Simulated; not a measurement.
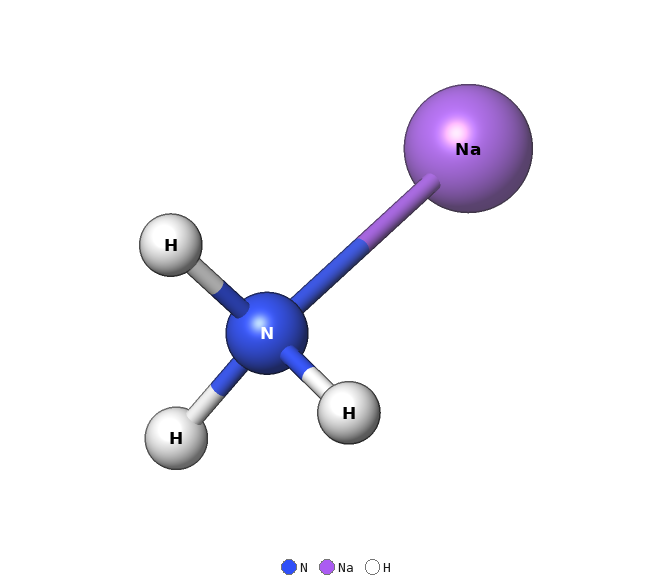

State: charge +1, singlet. The computed structure is the end point of a PBE0-D4/def2-TZVP optimisation. No frequency run is at hand to confirm it as a minimum. Level of theory: RKS PBE0-D4/def2-TZVPP.

What does the calculation give?

The species is H3NNa(+).
- HOMO energy (Kohn–Sham orbital): −14.08 eV
- LUMO energy (Kohn–Sham orbital): −5.51 eV
- HOMO–LUMO gap: 8.58 eV

The PBE0-D4/def2-TZVPP run behind this (5 atoms in its input) needed 0.55 s of wall time on 2 threads of Intel Xeon Platinum 8488C. The host was shared, and the program was a development build.
